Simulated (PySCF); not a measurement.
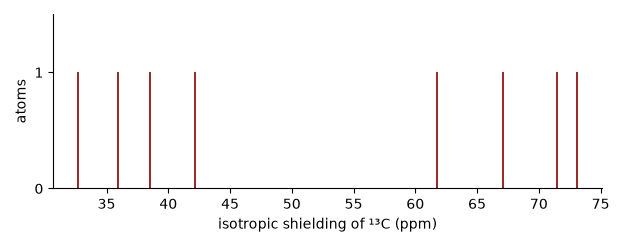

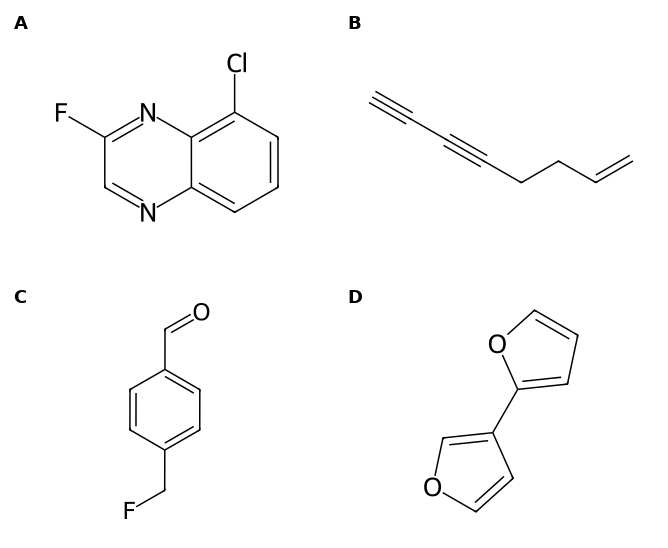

The sticks are computed shieldings of one of the molecules, for one fixed geometry (PBE0-D3(BJ)/def2-SVP) with near-equal lines merged to their mean. Low shielding means a high chemical shift. Method: GIAO PBE0/pcSseg-1 NMR shielding, non-relativistic, IEF-PCM dichloromethane (PySCF 2.14.0).

Which molecule gives this pattern?

D, `c1coc(-c2ccoc2)c1`. Its 8 C atoms give lines at 32.7, 36.0, 38.5, 42.2, 61.8, 67.1, 71.5, 73.1 ppm.

Time and hardware: 4 timed runs behind this (PBE0/pcSseg-1 NMR shielding; inputs of 16 to 17 atoms) took 30 to 67 s of wall time each, on one thread (processor not recorded).
